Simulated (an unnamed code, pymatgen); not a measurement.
## What cell gives these lines?

Radiation: Mo Kα (mean) X-rays, λ = 0.71073 Å. One phase. It contains Ru, K and Cl. Its calculated density is 3.50 g/cm³.

Calculated pattern (pymatgen): kinematic powder X-ray diffraction, neutral independent atoms without anomalous dispersion, Lorentz-polarisation factor of an unpolarised beam without monochromator, isotropic B of 0.46 Å² (Ru), 0.5 Å² (K) and 0.57 Å² (Cl). Listed are all lines between 0° and 45°.

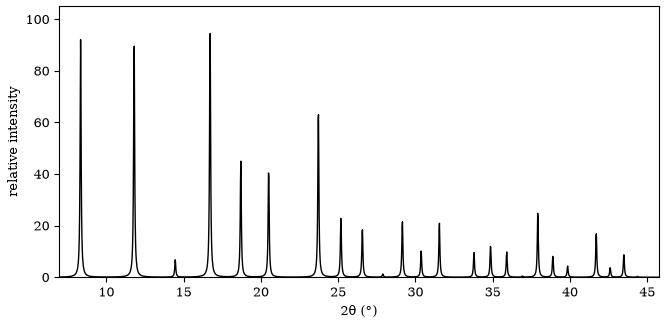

```tsv
2θ (°)	I
8.333	92.1
11.795	93.8
14.458	6.7
16.710	100.0
18.699	45.4
20.502	42.7
23.717	67.0
25.178	23.4
26.564	19.3
27.887	1.2
29.153	22.2
30.372	10.2
31.548	21.3
33.789	9.8
34.862	12.6
35.906	9.8
36.925	0.4
37.921	25.5
38.894	8.5
39.848	4.4
41.700	17.7
42.602	3.8
43.488	9.3
44.360	0.3
```

**Task.** Index the lines, give the cell and say what the absences tell of the space group.

Take 1/d² = (2 sin θ/λ)² for each line. The values are whole multiples N of one number, 0.041798 Å⁻², so the metric is cubic with N = h² + k² + l².

```
2θ (°)  1/d² (Å⁻²)   N       hkl  a = d√N (Å)
 8.333     0.04180   1       100       4.8911
11.795     0.08360   2       110       4.8912
14.458     0.12539   3       111       4.8914
16.710     0.16719   4       200       4.8913
18.699     0.20899   5       210       4.8913
20.502     0.25078   6       211       4.8913
23.717     0.33439   8       220       4.8912
25.178     0.37617   9  221, 300       4.8913
26.564     0.41796  10       310       4.8914
27.887     0.45979  11       311       4.8912
29.153     0.50156  12       222       4.8914
30.372     0.54337  13       320       4.8913
31.548     0.58518  14       321       4.8912
33.789     0.66876  16       400       4.8913
34.862     0.71057  17  410, 322       4.8912
35.906     0.75235  18  411, 330       4.8913
36.925     0.79415  19       331       4.8913
37.921     0.83598  20       420       4.8912
```

(The table shows the first 18 lines; the rest index alike.) Cell: a = 4.8913 Å; volume 117.0 Å³.

In the true structure no condition holds for general hkl: the lattice is primitive. The space group sets no further condition on zones or rows. Absences alone leave P23, Pm-3, P432, P-43m and Pm-3m; intensities must choose among them.

The cell's mass is ρV/1.6605 = 247 u, which 1 × KRuCl3 (246.53 u each) matches.

The pattern was computed from this structure, KRuCl₃, Pm-3m (no. 221):

```csv
site,atom,x,y,z
1a,Ru,0,0,0
1b,K,1/2,1/2,1/2
3d,Cl,1/2,0,0
```

The structure is made up (other elements in a known structure type) and was relaxed with DFT (PBE) in that symmetry; it need not be stable.

Run times and hardware (KRuCl3), all on 4 threads of Intel Xeon Platinum 8259CL at 2.50GHz (Skylake/Cascade Lake), shared host:

| program | run | level | atoms | k-mesh | cutoff | wall time |
| --- | --- | --- | --- | --- | --- | --- |
| pymatgen | X-ray powder pattern | – | – | – | – | 1.6 s |
| unnamed code | cell relaxation | PBE | 5 | 5×5×5 | 420 eV | 8.5 s |

[Logs are printed without paths, hosts, clocks, repeated set-up lines and the standing remarks that a program may print on its own settings, such as how far it seeks lower states.]

[A formula made up here can match a known compound.]
